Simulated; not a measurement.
La2HfO2: single-point calculation

- system: La2HfO2 (P6/mmm, 5 atoms in the cell)
- method: DFT, scan0x, plane waves, PAW

The structure was made by a generator, so it may or may not be a known phase.

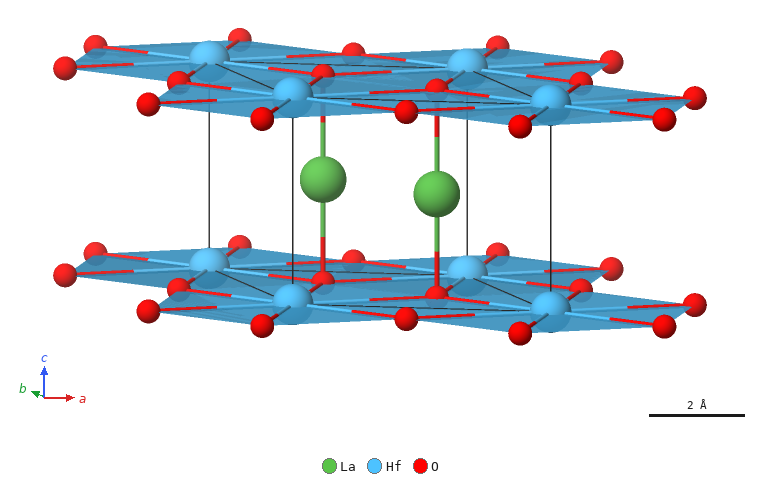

The structure (polyhedral view of the cell of the calculation, seen slightly off an axis; polyhedra are completed across the faces of the cell).

## Input file
```yaml
crystal:
  lattice:
    - [5.5459288173, 0.0, 0.0]
    - [-2.7729644086, 4.8029152434, 0.0]
    - [0.0, 0.0, 4.4058279655]
  atoms:
    - { symbol: La, position: [0.3333333333, 0.6666666667, 0.5] }
    - { symbol: La, position: [0.6666666667, 0.3333333333, 0.5] }
    - { symbol: Hf, position: [0.0, 0.0, 0.0] }
    - { symbol: O, position: [0.3333333333, 0.6666666667, 0.0] }
    - { symbol: O, position: [0.6666666667, 0.3333333333, 0.0] }
basis:
  ecutwfc: 420
kpoints:
  mp_grid: { grid: [12, 12, 8] }
hamiltonian:
  xc: scan0x
scf:
  occupations: { method: gaussian, width: 0.1 }
  max_iter: 60
output:
  forces: true
  eigenvalues: true
  stress: true
```

Launch command:
```bash
dft run input.yaml --threads 1 --pin off --max-ram 2560MiB --backend cpu --events-out ev --progress --plain --runs-dir out
```

## What the program printed
```
Error: YAML parse error: error: line 17 column 7: hamiltonian.xc: unknown variant `scan0x`, expected one of `lda`, `lda-pw`, `pw92`, `pbe`, `pbesol`, `rpbe`, `revpbe`, `blyp`, `pbe0`, `revpbe0`, `b3lyp`, `b3lyp5`, `hse06`, `wpbeh`, `hiss`, `lc_wpbe`, `cam_b3lyp`, `hf`, `r2scan`, `r2scanh`, `r2scan0`, `r2scan50`
  --> <input>:17:7
   |
15 |   mp_grid: { grid: [12, 12, 8] }
16 | hamiltonian:
17 |   xc: scan0x
   |       ^ hamiltonian.xc: unknown variant `scan0x`, expected one of `lda`, `lda-pw`, `pw92`, `pbe`, `pbesol`, `rpbe`, `revpbe`, `blyp`, `pbe0`, `revpbe0`, `b3lyp`, `b3lyp5`, `hse06`, `wpbeh`, `hiss`, `lc_wpbe`, `cam_b3lyp`, `hf`, `r2scan`, `r2scanh`, `r2scan0`, `r2scan50`
18 | scf:
19 |   occupations: { method: gaussian, width: 0.1 }
   |
```

## What the run reported

| quantity | value |
| --- | --- |
| outcome | refused by the program |
| space group (tolerance 0.01 Å) | P6/mmm (191) |
| hardware | 1 thread of Arm Neoverse V2, 24 GiB of memory available, shared host |

## Diagnosis

A setting was made wrong on purpose: an unknown functional (`hamiltonian.xc`). The program refused the input: “YAML parse error: error: line 17 column 7: hamiltonian.xc: unknown variant `scan0x`, expected one of `lda`, `lda-pw`, `pw92`, `pbe`, `pbesol`, `rpbe`, `revpbe`, `blyp`, `pbe0`, `revpbe0`, `b3lyp`, `b3lyp5`, `hse06`, `wpbeh`, `hiss`, `lc_wpbe`, `cam_b3lyp`, `hf`, `r2scan`, `r2scanh`, `r2scan0`, `r2scan50` …”

Run time: the run behind this (5 atoms in its input) lasted 0.02 s of wall time on one thread of Arm Neoverse V2. The machine was shared, so the time is rough. The program was a development build.
